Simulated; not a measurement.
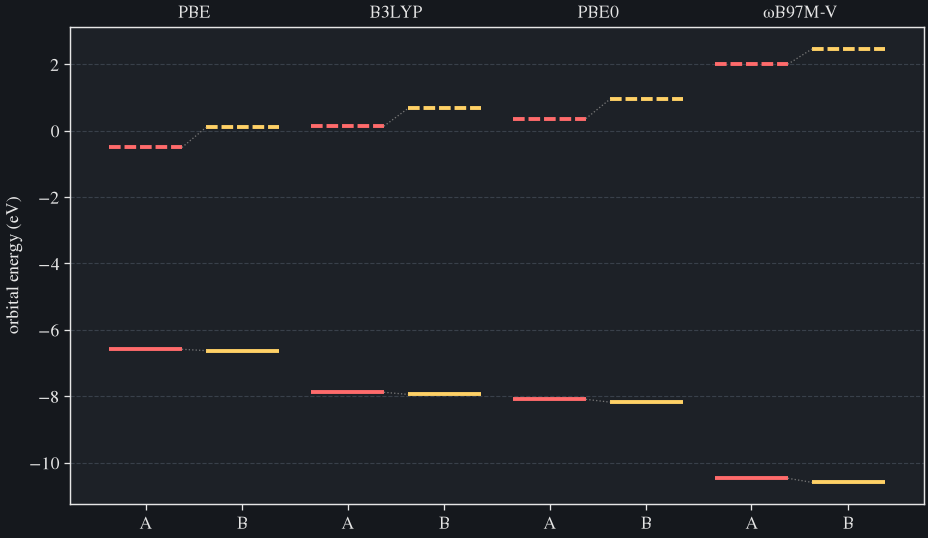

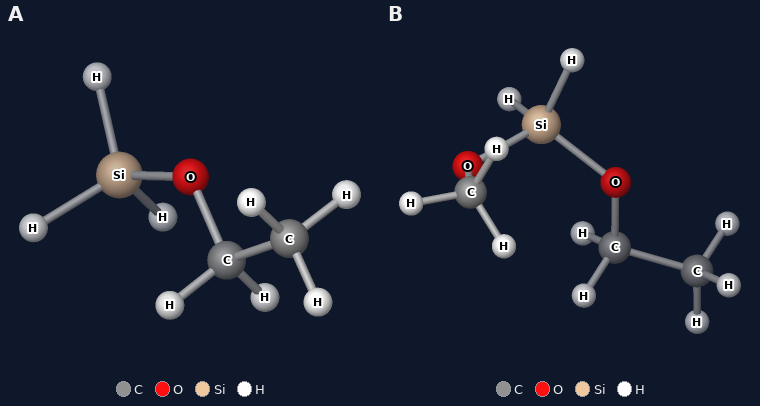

One change: A, C₂H₈OSi (SMILES CCO[SiH3]), becomes B, C₃H₁₀O₂Si (SMILES CCO[SiH2]OC). H on Si is replaced by CH₃O (bound through O). HOMO (solid) and LUMO (dashed) computed in def2-TZVPP at PBE0-D4/def2-TZVP geometries, both minima by their frequencies, gas phase. Empty levels above zero depend strongly on the basis.

### What does the change do to HOMO and LUMO?

PBE: the HOMO falls by 0.04 eV, the LUMO rises by 0.61 eV, and the separation goes from 6.08 to 6.73 eV. B3LYP: the HOMO falls by 0.06 eV, the LUMO rises by 0.54 eV, and the separation goes from 8.02 to 8.62 eV. PBE0: the HOMO falls by 0.09 eV, the LUMO rises by 0.59 eV, and the separation goes from 8.46 to 9.13 eV. ωB97M-V: the HOMO falls by 0.12 eV, the LUMO rises by 0.46 eV, and the separation goes from 12.47 to 13.06 eV.

### Do the functionals agree on the effect?

They agree on the direction for both levels; the HOMO shift lies between −0.12 and −0.04 eV and the LUMO shift between 0.46 and 0.61 eV, while the separations themselves differ by up to 6.4 eV between functionals.

Caveats: one conformer of each flexible molecule.
